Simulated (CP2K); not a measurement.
# Phenolate: bond lengths and angles

Phenolate (C₆H₅O, charge −1), its geometry optimised with PBE in CP2K. Hydrogen atoms carry no label.

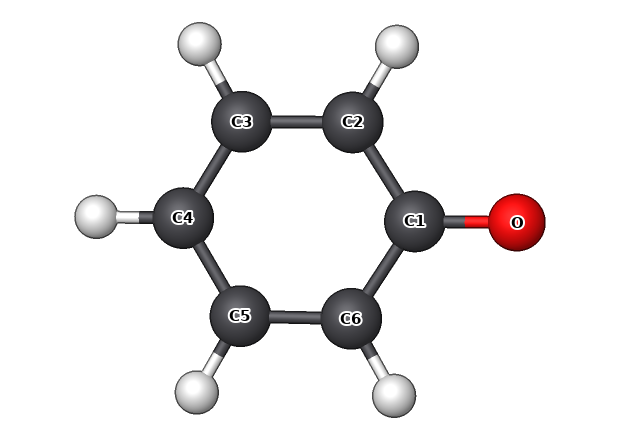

All atoms other than hydrogen lie in one plane, to within 0.01 Å. Among the bonds without hydrogen the shortest is an O–C bond with 1.282 Å, the longest a C–C bond with 1.451 Å.

| bond | length (Å) |
| --- | --- |
| O–C1 | 1.282 |
| C1–C2 | 1.451 |
| C1–C6 | 1.451 |
| C2–C3 | 1.392 |
| C3–C4 | 1.408 |
| C4–C5 | 1.408 |
| C5–C6 | 1.393 |

| angle | degrees |
| --- | --- |
| O–C1–C2 | 122.9 |
| O–C1–C6 | 123.3 |
| C2–C1–C6 | 113.9 |
| C1–C2–C3 | 122.7 |
| C2–C3–C4 | 121.6 |
| C3–C4–C5 | 117.7 |
| C4–C5–C6 | 121.7 |
| C1–C6–C5 | 122.5 |

Cost of the run (CP2K, relaxation, PBE, C6H5O, 12 atoms, charge -1, basis TZV2P-MOLOPT): 3.7 min of wall time on 2 threads of Arm Neoverse V1, shared host.
